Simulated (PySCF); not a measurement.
# C₆H₁₂BFSi: what the fields show

Input file:

```
{"job": {"kind": "nmr", "xc": "PBE0", "basis": "pcSseg-1"}, "charge": 0, "multiplicity": 1}
B     -1.334988    -1.768775    -1.238072
Si    -0.947728    -0.140915    -0.321909
C      0.702411     0.410555     0.464088
C      1.564186    -0.762449     0.975364
C      2.425671    -0.654422    -0.287397
C      1.806687     0.718266    -0.571286
C     -2.007472     1.429192    -0.683773
C     -2.403763     0.763467     0.593284
F     -3.639845     0.172602     0.602708
H     -0.524640    -2.602598    -1.373554
H     -2.399232    -1.972351    -1.676976
H      0.556739     1.204809     1.199476
H      2.118414    -0.514201     1.879338
H      1.057453    -1.713825     1.129518
H      2.154452    -1.394127    -1.038523
H      3.504046    -0.677803    -0.141404
H      2.453444     1.537569    -0.260677
H      1.483870     0.898777    -1.595366
H     -2.742983     1.376630    -1.471645
H     -1.570113     2.411437    -0.587254
H     -2.265532     1.295106     1.527966
```

Launched as:

```sh
OMP_NUM_THREADS=1 python probes_run.py task.json out
```

Geometry: GFN2-xTB.

All numbers below come from PySCF 2.14.0, PBE0/pcSseg-1, SCF density, gas phase, non-relativistic.

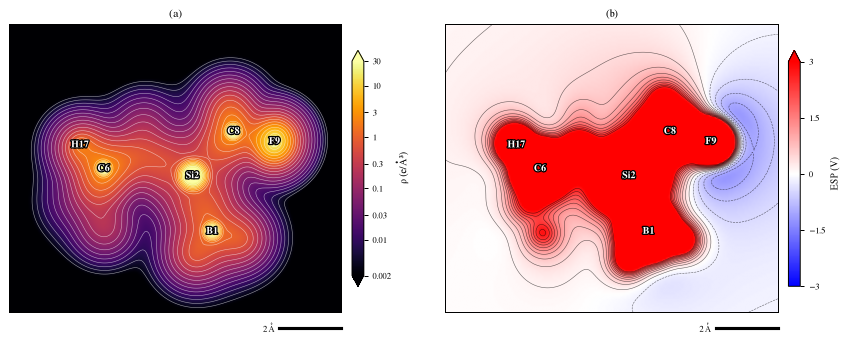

Figure 1. (a) total electron density; (b) molecular electrostatic potential on the plane of atoms B1, Si2 and C8.

What does the map show?

- The plane passes through B, Si, C, F and H nuclei.
- C–F (1.37 Å): the density is about 2.1 e/Å³ at the midpoint, with its minimum of 1.7 e/Å³ about 0.5 Å from C.
- Si–B (1.91 Å): ρ is about 0.87 e/Å³ halfway.
- C–H (1.09 Å): the density is about 2 e/Å³ at the midpoint.
- In this plane, outside the dense part of the molecule, the potential is most negative (−1.2 V) near F9.

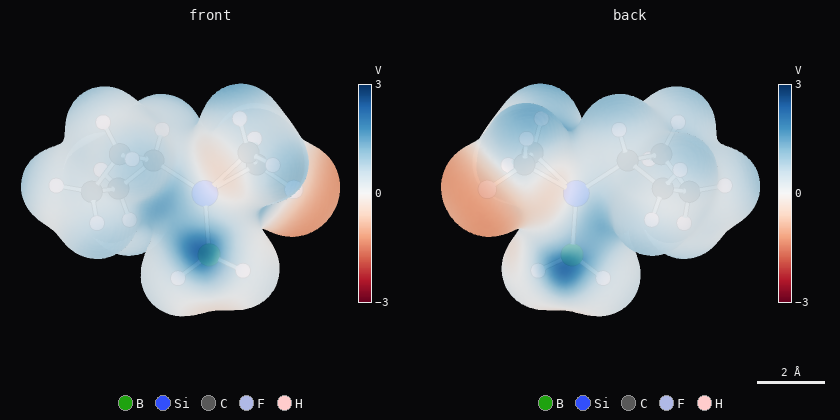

Figure 2. The electrostatic potential painted on the density surface at 0.004 e/bohr³, seen from the front and from behind; red is negative and blue positive.

Where is the surface potential most negative and most positive?

The most negative region (about −1.2 V) lies over F9, the most positive (about +2.1 V) over B1.

What dipole moment does the calculation give?

Its dipole moment is 2.31 D.

Cost: the PBE0/pcSseg-1 NMR shielding run behind this (21 atoms in its input) took 1.8 min on one thread of Arm Neoverse N1, with a peak memory of 0.99 GiB. The host was shared, so the time is rough.
